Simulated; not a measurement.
# The potential step between two gates: 1T-NiS2 bilayer, AA

Two oppositely charged gates put a neutral stack in a displacement field D. The voltage between them is D/ε₀ times an electrical distance, shorter than the real one because the stack screens.

How it was computed: unnamed code, plane waves with PAW datasets (the program's set soft_2), PBE-D3(BJ); isolated slab, charged sheets 5 Å from the outer atoms behind model barriers, atoms held. Voltages count from the uncharged case.

```tsv
run	D/ε₀ (V/nm)	step in an electron's potential, upper less lower gate (eV)
run 1	−1.810	−1.443
run 2	0.000	0.000
run 3	0.905	0.722
run 4	1.810	1.443
run 5	2.714	2.165
run 6	3.619	?
```

Q: Estimate the withheld value from the rows shown.

A least-squares line through the 5 rows shown has slope 0.7975 and intercept 0.0002; no row lies more than 0.001 eV off it. The size of the slope, 0.798 nm, is the electrical distance; the sheets are 1.684 nm apart, and screening reaches beyond the outer atoms. At 3.619 it gives 0.7975 × 3.619 + 0.0002 = 2.886 eV, beyond the rows fitted. Rounding and scatter of the rows alone allow about ±0.001 eV there.

The run itself gives 2.886 eV: a miss of 0.000 eV, or 0.0 % of the value. Screening stays linear to within 1 % over this range.

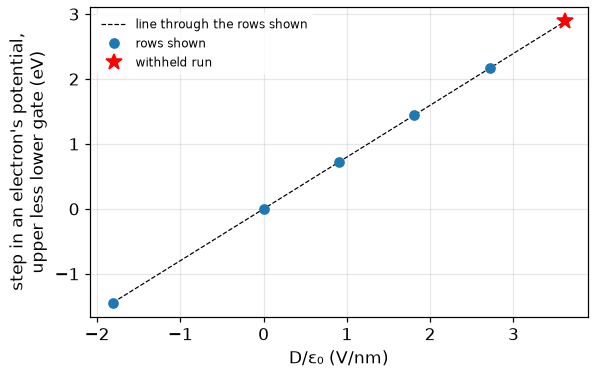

The fit and the withheld run.

Caveats: The gates are model sheets, not atoms.

Wall times in the study that this comes from, which may hold more runs than are used here (PBE-D3(BJ), NiS2, 6 atoms, cutoff 420 eV), all on 4 threads of Intel Xeon at 2.50GHz (Skylake/Cascade Lake), shared host:

| run | k-mesh | runs | wall time |
| --- | --- | --- | --- |
| cell relaxation | 12×12×1 | 1 | 1.7 min |
| SCF, bands and DOS | 24×24×1 | 3 | 75 to 83 s each |
| SCF and bands | 24×24×1 | 3 | 79 to 84 s each |

[Logs are printed without paths, hosts, clocks, repeated set-up lines and the standing remarks that a program may print on its own settings, such as how far it seeks lower states.]
